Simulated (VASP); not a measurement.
# From one sheet to two: 1T-ZrSe2 monolayer, part 2 of 5

What are the lattice, gap and band positions of 1T-ZrSe2 monolayer, and what does a second sheet change?

VASP 6.6.1, plane waves and PAW; the level of theory is named at each step.

So far. Step 2 (Relaxing the monolayer): The run ended after 6 ionic steps, 0.072 eV below its first step, once forces and stress met EDIFFG = -0.015. Step 3 (A second relaxation): The start already met the threshold, so nothing moved.

### Step 4. Potential and states of the slab

Level of this step: PBE with D3(BJ); plane waves and PAW (Zr_sv, Se) (VASP).

A static run writes the electrostatic potential without exchange and correlation (LVHAR), which is flat in the vacuum and gives the level to count from. The dipole correction cancels the field that unlike faces would set up across the vacuum.

INCAR

```
SYSTEM = ZrSe2
PREC = Normal
ENCUT = 350
EDIFF = 1E-06
NELM = 120
ISMEAR = 0
SIGMA = 0.03
LREAL = .FALSE.
ALGO = Fast
GGA = PE
IVDW = 12
NBANDS = 18
LASPH = .TRUE.
LORBIT = 11
LWAVE = .FALSE.
LCHARG = .TRUE.
IDIPOL = 3
LDIPOL = .TRUE.
DIPOL = 0.5 0.5 0.5
LVHAR = .TRUE.
LVACPOTAV = .TRUE.
NEDOS = 1500
LELF = .TRUE.
```

POSCAR

```
ZrSe2
1.0
    3.7511859214      0.0000000000      0.0000000000
   -1.8755929607      3.2486223022      0.0000000000
    0.0000000000      0.0000000000     22.0000000000
Zr Se
1 2
Direct
    0.0000000000      0.0000000000      0.5000000000
    0.3333333333      0.6666666667      0.4274063467
    0.6666666667      0.3333333333      0.5725936533
```

KPOINTS

```
Automatic mesh
0
Gamma
9 9 1
0 0 0
```

KPOINTS_OPT

```
Line mode
14
Line-mode
Reciprocal
  0.00000000   0.00000000   0.00000000 GAMMA
  0.50000000   0.00000000   0.00000000 M

  0.50000000   0.00000000   0.00000000 M
  0.33333333   0.33333333   0.00000000 K

  0.33333333   0.33333333   0.00000000 K
  0.00000000   0.00000000   0.00000000 GAMMA
```

PAW data sets: Zr_sv and Se (PBE family, release 64).

Command:

```sh
$ mpirun -np 4 vasp_std
```

Log:

```text
[banner, memory and clock lines left out]
running    4 mpi-ranks, on    1 nodes
 distrk:  each k-point on    4 cores,    1 groups
 distr:  one band on    1 cores,    4 groups

 POSCAR found type information on POSCAR ZrSe
 POSCAR found :  2 types and       3 ions
 LDA part: xc-table for (Slater+PW92), standard interpolation
|                                                                             |
|           W    W    AA    RRRRR   N    N  II  N    N   GGGG   !!!           |
|           W    W   A  A   R    R  NN   N  II  NN   N  G    G  !!!           |
|           W    W  A    A  R    R  N N  N  II  N N  N  G       !!!           |
|           W WW W  AAAAAA  RRRRR   N  N N  II  N  N N  G  GGG   !            |
|           WW  WW  A    A  R   R   N   NN  II  N   NN  G    G                |
|           W    W  A    A  R    R  N    N  II  N    N   GGGG   !!!           |
|                                                                             |
|     The number of bands has been changed from the values supplied in        |
|     The orbitals not found in the WAVECAR file will be initialized with     |
|     random numbers, which is usually adequate. For correlated               |
|     calculations, however, you should redo the groundstate calculation.     |
|     I found NBANDS = 18. Now, NBANDS = 20.                                  |
|                                                                             |

 POSCAR, INCAR and KPOINTS ok, starting setup
 FFT: planning ... GRIDC
 FFT: planning ... GRID_SOFT
 FFT: planning ... GRID
 WAVECAR not read
 entering main loop
       N       E                     dE             d eps       ncg     rms          rms(c)
DAV:   1     0.148020523825E+03    0.14802E+03   -0.85912E+03   576   0.670E+02
DAV:   2    -0.385379258319E+01   -0.15187E+03   -0.14872E+03   628   0.187E+02
DAV:   3    -0.203934415614E+02   -0.16540E+02   -0.16436E+02   852   0.555E+01
DAV:   4    -0.211763319451E+02   -0.78289E+00   -0.78058E+00   676   0.905E+00
DAV:   5    -0.211980209192E+02   -0.21689E-01   -0.21682E-01   712   0.160E+00    0.132E+01
RMM:   6    -0.196344064446E+02    0.15636E+01   -0.26696E+00   572   0.798E+00    0.545E+00
RMM:   7    -0.195763061453E+02    0.58100E-01   -0.64574E-01   650   0.344E+00    0.194E+00
RMM:   8    -0.195771129082E+02   -0.80676E-03   -0.15856E-01   705   0.176E+00    0.390E-01
RMM:   9    -0.195803198067E+02   -0.32069E-02   -0.56455E-02   719   0.930E-01    0.419E-01
RMM:  10    -0.195771631704E+02    0.31566E-02   -0.17455E-02   671   0.681E-01    0.172E-01
RMM:  11    -0.195773298552E+02   -0.16668E-03   -0.84500E-03   742   0.433E-01    0.175E-01
RMM:  12    -0.195774673097E+02   -0.13745E-03   -0.30134E-03   747   0.260E-01    0.336E-02
WARNING in EDDRMM: call to ZHEGV failed, returncode =   8  4      4
RMM:  13    -0.195777235708E+02   -0.25626E-03   -0.12978E-03   792   0.155E-01    0.212E-02
RMM:  14    -0.195781632216E+02   -0.43965E-03   -0.52889E-04   792   0.876E-02    0.161E-02
RMM:  15    -0.195783299711E+02   -0.16675E-03   -0.26064E-04   778   0.593E-02    0.143E-02
RMM:  16    -0.195784309503E+02   -0.10098E-03   -0.10803E-04   789   0.415E-02    0.109E-02
RMM:  17    -0.195784870073E+02   -0.56057E-04   -0.59670E-05   772   0.286E-02    0.809E-03
WARNING in EDDRMM: call to ZHEGV failed, returncode =   6  3      3
RMM:  18    -0.195785118522E+02   -0.24845E-04   -0.26205E-05   699   0.183E-02    0.528E-03
RMM:  19    -0.195785199047E+02   -0.80526E-05   -0.12698E-05   642   0.124E-02    0.447E-03
RMM:  20    -0.195785242381E+02   -0.43333E-05   -0.52032E-06   585   0.984E-03    0.786E-04
RMM:  21    -0.195785249352E+02   -0.69712E-06   -0.25684E-06   501   0.671E-03
|                                                                             |
|           W    W    AA    RRRRR   N    N  II  N    N   GGGG   !!!           |
|           W    W   A  A   R    R  NN   N  II  NN   N  G    G  !!!           |
|           W    W  A    A  R    R  N N  N  II  N N  N  G       !!!           |
|           W WW W  AAAAAA  RRRRR   N  N N  II  N  N N  G  GGG   !            |
|           WW  WW  A    A  R   R   N   NN  II  N   NN  G    G                |
|           W    W  A    A  R    R  N    N  II  N    N   GGGG   !!!           |
|                                                                             |
|     Did not find any points to average over, which means that no vacuum     |
|     field-free region was found. Please increase the size of  your cell     |
|     in the dimension of the dipole correction to obtain accurate            |
|     workfunction values.                                                    |
|                                                                             |

   1 F= -.20398945E+02 E0= -.20398945E+02  d E =-.852624E-14
 Start KPOINTS_OPT (optional k-point list driver)
k-point batch [1-12\42]
       N       E                     dE             ncg
DAV:   1    -0.321868103248E+04   -0.58845E+04      640
DAV:   2    -0.466986959173E+04   -0.14512E+04      652
DAV:   3    -0.484469128634E+04   -0.17482E+03      848
DAV:   4    -0.484759039324E+04   -0.28991E+01      672
DAV:   5    -0.484767843338E+04   -0.88040E-01      732
DAV:   6    -0.484767931595E+04   -0.88257E-03      680
DAV:   7    -0.484767933958E+04   -0.23637E-04      736
DAV:   8    -0.484767933991E+04   -0.32365E-06      616
[...]
k-point batch [37-42\42]
       N       E                     dE             ncg
DAV:   1     0.162632634871E+04   -0.17997E+04      280
DAV:   2     0.692557043632E+03   -0.93377E+03      356
DAV:   3     0.592546209228E+03   -0.10001E+03      388
DAV:   4     0.589899642076E+03   -0.26466E+01      356
DAV:   5     0.589802365172E+03   -0.97277E-01      356
DAV:   6     0.589801577006E+03   -0.78817E-03      356
DAV:   7     0.589801554829E+03   -0.22176E-04      356
DAV:   8     0.589801554541E+03   -0.28883E-06      316
```

Run time: 31 s. Hardware: 4 MPI ranks of Intel Xeon Platinum 8259CL at 2.50GHz (Skylake/Cascade Lake), shared host; peak memory 0.61 GiB; 1.8 min of CPU time.

Parts of OUTCAR (step 4):

```text
The static configuration has the point symmetry D_3d.

 Found     12 irreducible k-points:

   k-points           NKPTS =     12   k-points in BZ     NKDIM =     12   number of bands    NBANDS=     20

   NELECT =      24.0000    total number of electrons

 E-fermi :  -2.5472

 k-point     1 :       0.0000    0.0000    0.0000
  band No.  band energies     occupation
    ...
      8      -5.2025      2.00000
      9      -5.2025      2.00000
     10      -3.9622      2.00000
     11      -2.6960      2.00000
     12      -2.6960      2.00000
     13      -1.6037      0.00000
     14      -1.6037      0.00000
     15      -1.0951      0.00000
     16       1.7676      0.00000
     17       1.7682      0.00000
    ...

 k-point     2 :       0.1111    0.0000    0.0000
  band No.  band energies     occupation
    ...
      8      -5.5605      2.00000
      9      -5.1451      2.00000
     10      -3.6552      2.00000
     11      -3.6362      2.00000
     12      -3.1057      2.00000
     13      -1.5602      0.00000
     14      -1.1553      0.00000
     15      -0.8143      0.00000
     16       1.1333      0.00000
     17       1.6894      0.00000
    ...

 Edisp (eV)   -0.82042

  Total      -0.00494    -0.00494    -0.11736    -0.00000     0.00000     0.00000
  in kB      -0.02951    -0.02951    -0.70135    -0.00000     0.00000     0.00000
  external pressure =       -0.25 kB  Pullay stress =        0.00 kB

 POSITION                                       TOTAL-FORCE (eV/Angst)
 -----------------------------------------------------------------------------------
      0.00000      0.00000     11.00000         0.000000      0.000000      0.000000
     -0.00000      2.16575      9.40294         0.000000     -0.000000     -0.003128
      1.87559      1.08287     12.59706        -0.000000      0.000000      0.003128
 -----------------------------------------------------------------------------------
    total drift:                                0.000000      0.000000      0.000000

  FREE ENERGIE OF THE ION-ELECTRON SYSTEM (eV)
  ---------------------------------------------------
  free  energy   TOTEN  =       -20.3989451052 eV

  energy  without entropy=      -20.3989451052  energy(sigma->0) =      -20.39894511

 vacuum level on the upper side and lower side of the slab         2.811         2.811

 total charge
# of ion       s       p       d       tot
------------------------------------------
    1        2.168   6.010   1.460   9.638
    2        1.463   2.402   0.027   3.891
    3        1.463   2.402   0.027   3.891
--------------------------------------------------
tot          5.094  10.813   1.514  17.421

[... 10 parts as in an earlier step ...]

[... 3 further parts left out ...]
```

This step gave:

* electronic cycles: 21
* least gap on mesh and path: 0.3601 eV
* least direct gap on mesh and path: 1.092 eV
* vacuum levels: 2.811, 2.811 eV
* ionisation potentials of the upper and lower face: 5.507, 5.507 eV
* electron affinities of the upper and lower face: 5.147, 5.147 eV

Electronic bands along the path, in eV, zero at the valence-band top; v1 is the highest filled band, c1 the lowest empty one:

| point | v4 | v3 | v2 | v1 | c1 | c2 | c3 | c4 |
| --- | --- | --- | --- | --- | --- | --- | --- | --- |
| Γ | -2.51 | -1.27 | 0.00 | 0.00 | 1.09 | 1.09 | 1.60 | 4.46 |
| M | -2.67 | -2.49 | -1.59 | -1.06 | 0.36 | 2.65 | 3.05 | 4.75 |
| K | -3.51 | -2.21 | -2.21 | -2.08 | 1.90 | 2.40 | 2.40 | 4.42 |
| Γ | -2.51 | -1.27 | 0.00 | 0.00 | 1.09 | 1.09 | 1.60 | 4.46 |

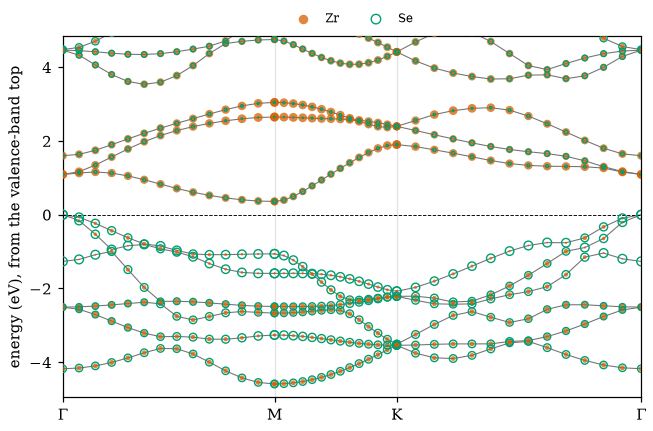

Electronic bands along the path; dots are coloured as in the legend, and their area grows with the weight.

Zero at the Fermi level. Table of planar average of the electrostatic potential by height:

| height (Å) | planar average of the electrostatic potential (eV) |
| --- | --- |
| 0 | 5.36 |
| 1 | 5.36 |
| 2 | 5.36 |
| 3 | 5.36 |
| 4 | 5.36 |
| 5 | 5.36 |
| 6 | 5.36 |
| 7 | 5.33 |
| 8 | 4.74 |
| 9 | -4.70 |
| 10 | -6.12 |
| 11 | -13.6 |
| 12 | -6.12 |
| 13 | -4.70 |
| 14 | 4.74 |
| 15 | 5.33 |
| 16 | 5.36 |
| 17 | 5.36 |
| 18 | 5.36 |
| 19 | 5.36 |
| 20 | 5.36 |
| 21 | 5.36 |

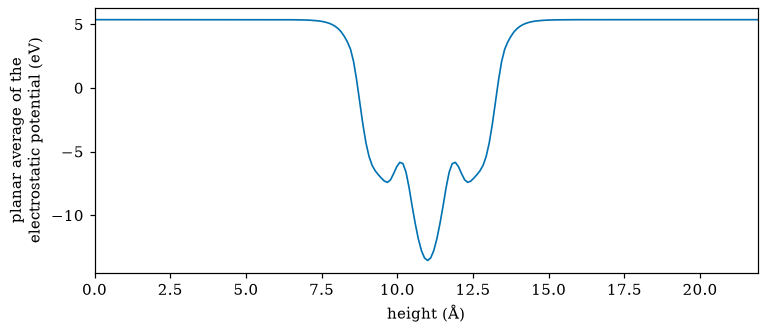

Planar average of the electrostatic potential, plotted against height.

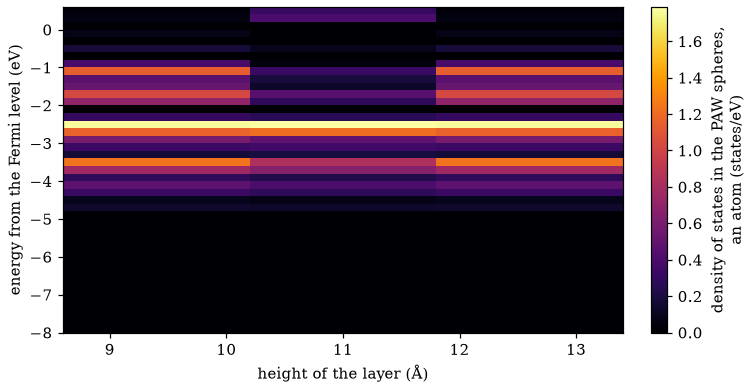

Density of states in the PAW spheres, an atom over height of the layer and energy from the Fermi level.

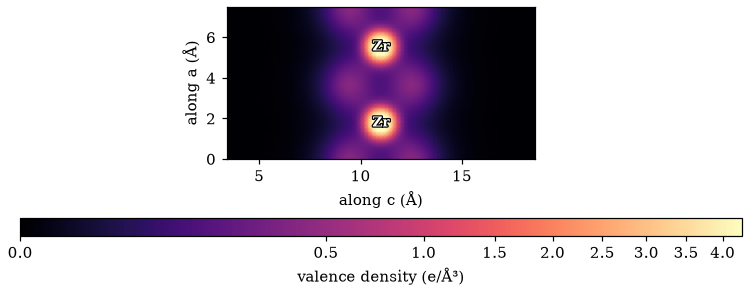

Valence density in the ca plane at fractional y = 0.000, with atoms of Zr within 0.2 Å of it. It is the smooth field of the valence electrons, not physical close to the nuclei. The map starts off the cell's origin, so that atoms lie inside it. The colour scale is stretched toward low values. The far vacuum is left out of the map.

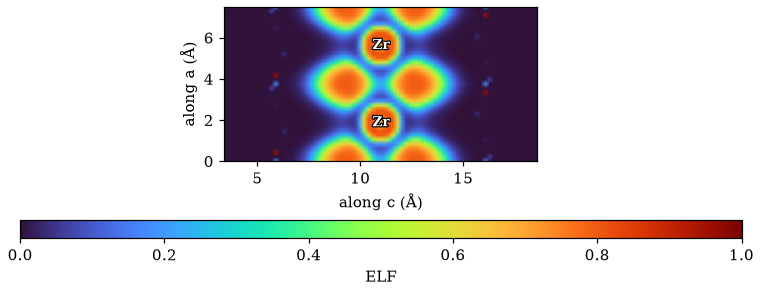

ELF in the ca plane at fractional y = 0.000, with atoms of Zr within 0.2 Å of it. It is the smooth field of the valence electrons, not physical close to the nuclei. The map starts off the cell's origin, so that atoms lie inside it. The far vacuum is left out of the map.

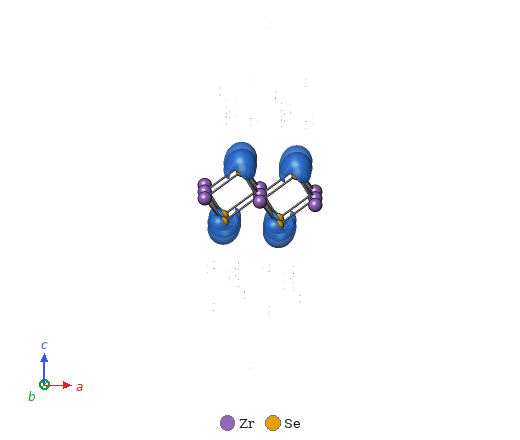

Surface of ELF = 0.85. 2×2×1 cells are drawn.

The map of layer states is cut here 0.5 eV above the Fermi level, so it leaves out the states above that.

The vacuum level lies 5.51 eV above the highest filled level at the upper face; both faces agree, as the slab has next to no dipole.

The program found no field-free point at its default tolerance, but its printed level agrees with the flat part of the planar average.

### Step 5. The slab in a field, field -0.1

A field across the slab, with the atoms held, gives the electronic response: the dipole changes linearly with the field, and the energy has a linear term from the slab's own dipole and a quadratic one from its polarisability.

INCAR, as its differences from that of step 4:

```diff
@@ -15,3 +15,4 @@
 LWAVE = .FALSE.
-LCHARG = .TRUE.
+LCHARG = .FALSE.
+KPAR = 4
 IDIPOL = 3
@@ -19,5 +20,2 @@
 DIPOL = 0.5 0.5 0.5
-LVHAR = .TRUE.
-LVACPOTAV = .TRUE.
-NEDOS = 1500
-LELF = .TRUE.
+EFIELD = -0.1
```

POSCAR is that of step 4.

KPOINTS is that of step 4.

Command:

```sh
$ mpirun -np 4 vasp_std
```

Log:

```text
[... set-up lines as in an earlier step ...]
 entering main loop
       N       E                     dE             d eps       ncg     rms          rms(c)
DAV:   1     0.111755408008E+03    0.11176E+03   -0.92448E+03   592   0.743E+02
DAV:   2    -0.757403211055E+01   -0.11933E+03   -0.11742E+03   588   0.186E+02
DAV:   3    -0.209900716148E+02   -0.13416E+02   -0.13347E+02   828   0.507E+01
DAV:   4    -0.212000761531E+02   -0.21000E+00   -0.20955E+00   600   0.742E+00
DAV:   5    -0.212088724232E+02   -0.87963E-02   -0.87939E-02   708   0.113E+00    0.132E+01
RMM:   6    -0.196104446824E+02    0.15984E+01   -0.32089E+00   508   0.928E+00    0.544E+00
RMM:   7    -0.195821123743E+02    0.28332E-01   -0.97914E-01   592   0.441E+00    0.188E+00
RMM:   8    -0.195820140439E+02    0.98330E-04   -0.23137E-01   642   0.246E+00    0.525E-01
RMM:   9    -0.195831597623E+02   -0.11457E-02   -0.12815E-01   672   0.155E+00    0.601E-01
RMM:  10    -0.195771687086E+02    0.59911E-02   -0.35006E-02   644   0.107E+00    0.190E-01
RMM:  11    -0.195787612486E+02   -0.15925E-02   -0.19475E-02   714   0.622E-01    0.283E-01
RMM:  12    -0.195788094514E+02   -0.48203E-04   -0.71799E-03   700   0.428E-01    0.484E-02
RMM:  13    -0.195793075888E+02   -0.49814E-03   -0.39777E-03   763   0.255E-01    0.250E-02
RMM:  14    -0.195798090725E+02   -0.50148E-03   -0.12399E-03   758   0.173E-01    0.641E-02
RMM:  15    -0.195799880854E+02   -0.17901E-03   -0.72229E-04   749   0.105E-01    0.194E-02
RMM:  16    -0.195801470535E+02   -0.15897E-03   -0.39288E-04   737   0.769E-02    0.107E-02
RMM:  17    -0.195802313402E+02   -0.84287E-04   -0.15585E-04   742   0.481E-02    0.667E-03
RMM:  18    -0.195802565948E+02   -0.25255E-04   -0.66486E-05   714   0.312E-02    0.518E-03
RMM:  19    -0.195802810803E+02   -0.24485E-04   -0.30173E-05   656   0.209E-02    0.829E-03
RMM:  20    -0.195802954113E+02   -0.14331E-04   -0.12638E-05   621   0.166E-02    0.381E-03
RMM:  21    -0.195802994658E+02   -0.40546E-05   -0.59246E-06   524   0.111E-02    0.283E-03
RMM:  22    -0.195803007758E+02   -0.13100E-05   -0.36309E-06   482   0.878E-03    0.164E-03
RMM:  23    -0.195803012324E+02   -0.45656E-06   -0.16551E-06   443   0.730E-03
   1 F= -.20400721E+02 E0= -.20400721E+02  d E =-.267973E-14
```

Run time: 20 s. Hardware: 4 MPI ranks; peak memory 0.79 GiB.

Parts of OUTCAR (step 5):

```text
   NELECT =      24.0000    total number of electrons

 dipolmoment           0.000000      0.000000     -0.035494 electrons x Angstroem

 E-fermi :  -2.5441

 k-point     1 :       0.0000    0.0000    0.0000
  band No.  band energies     occupation
    ...
      8      -5.2029      2.00000
      9      -5.2029      2.00000
     10      -3.9626      2.00000
     11      -2.6964      2.00000
     12      -2.6964      2.00000
     13      -1.6041      0.00000
     14      -1.6041      0.00000
     15      -1.0957      0.00000
     16       1.7443      0.00000
     17       2.3446      0.00000
    ...

 Edisp (eV)   -0.82042

  Total      -0.00394    -0.00394    -0.11958    -0.00000     0.00000    -0.00000
  in kB      -0.02355    -0.02355    -0.71464    -0.00000     0.00000    -0.00000
  external pressure =       -0.25 kB  Pullay stress =        0.00 kB

 POSITION                                       TOTAL-FORCE (eV/Angst)
 -----------------------------------------------------------------------------------
      0.00000      0.00000     11.00000         0.000000     -0.000000      0.032081
     -0.00000      2.16575      9.40294        -0.000000      0.000000     -0.019636
      1.87559      1.08287     12.59706         0.000000     -0.000000     -0.012445
 -----------------------------------------------------------------------------------
    total drift:                                0.000000     -0.000000     -0.000482

  FREE ENERGIE OF THE ION-ELECTRON SYSTEM (eV)
  ---------------------------------------------------
  free  energy   TOTEN  =       -20.4007214025 eV

  energy  without entropy=      -20.4007214025  energy(sigma->0) =      -20.40072140

 vacuum level on the upper side and lower side of the slab         3.471         1.888

[... 8 parts as in an earlier step ...]

[... 9 further parts left out ...]
```

Numbers from this step:

```
electronic cycles : 23
Fermi energy      : -2.544 eV
dipole moment     : 0, 0, -0.03549 e·Å
```

VASP counts the dipole in electrons times Å, so a positive number points the physical dipole along −c. A positive EFIELD is likewise a physical field along −c.

Energy at zero smearing: -20.40072 eV.

### Step 6. The slab in a field, field 0.1

INCAR, as its differences from that of step 5:

```diff
@@ -20,2 +20,2 @@
 DIPOL = 0.5 0.5 0.5
-EFIELD = -0.1
+EFIELD = 0.1
```

POSCAR is that of step 5.

KPOINTS is that of step 5.

Command:

```sh
$ mpirun -np 4 vasp_std
```

Log:

```text
[... set-up lines as in an earlier step ...]
 entering main loop
       N       E                     dE             d eps       ncg     rms          rms(c)
DAV:   1     0.111895377842E+03    0.11190E+03   -0.92456E+03   592   0.743E+02
DAV:   2    -0.790446233899E+01   -0.11980E+03   -0.11792E+03   580   0.186E+02
DAV:   3    -0.209895119944E+02   -0.13085E+02   -0.13022E+02   812   0.508E+01
DAV:   4    -0.212001246407E+02   -0.21061E+00   -0.21014E+00   596   0.737E+00
[...]
RMM:  20    -0.195802960187E+02   -0.10406E-04   -0.12343E-05   618   0.158E-02    0.339E-03
RMM:  21    -0.195802998633E+02   -0.38445E-05   -0.56183E-06   524   0.110E-02    0.267E-03
RMM:  22    -0.195803007854E+02   -0.92209E-06   -0.35340E-06   505   0.901E-03
   1 F= -.20400721E+02 E0= -.20400721E+02  d E =-.575541E-14
```

Run time: 21 s. Hardware: 4 MPI ranks; peak memory 0.79 GiB; 73 s of CPU time.

OUTCAR, selected parts (step 6):

```text
 Edisp (eV)   -0.82042

  Total      -0.00470    -0.00470    -0.12056    -0.00000    -0.00000     0.00000
  in kB      -0.02809    -0.02809    -0.72050    -0.00000    -0.00000     0.00000
  external pressure =       -0.26 kB  Pullay stress =        0.00 kB

 POSITION                                       TOTAL-FORCE (eV/Angst)
 -----------------------------------------------------------------------------------
      0.00000      0.00000     11.00000         0.000000      0.000000     -0.031962
     -0.00000      2.16575      9.40294         0.000000      0.000000      0.012295
      1.87559      1.08287     12.59706        -0.000000     -0.000000      0.019667
 -----------------------------------------------------------------------------------
    total drift:                               -0.000000      0.000000      0.000635

  FREE ENERGIE OF THE ION-ELECTRON SYSTEM (eV)
  ---------------------------------------------------
  free  energy   TOTEN  =       -20.4007209554 eV

  energy  without entropy=      -20.4007209554  energy(sigma->0) =      -20.40072096

[... 2 parts as in an earlier step ...]

[... 1 further part left out ...]
[key lines of the parts left out:]
E-fermi :  -2.5464
```

Numbers from this step:

| Item | Value |
| --- | --- |
| electronic cycles | 22 |
| Fermi energy | -2.546 eV |
| dipole moment | 0, 0, 0.03548 e·Å |

Energy at zero smearing: -20.40072 eV.

[end of part 2 of 5]

[Lines on the potential files, build, host, timing and source positions are cut from VASP's logs without a mark.]

[Logs are printed without paths, hosts, clocks, repeated set-up lines and the standing remarks that a program may print on its own settings, such as how far it seeks lower states.]

[Hosts, paths, dates, database ids (printed as entryN), source tags and the programs' standing remarks are cut or masked in the printed files.]

[Runs that stopped without an error message from VASP are left out.]

[In band tables of VASP the shares of atoms and orbitals are scaled to a sum of 1 inside the atoms' spheres.]
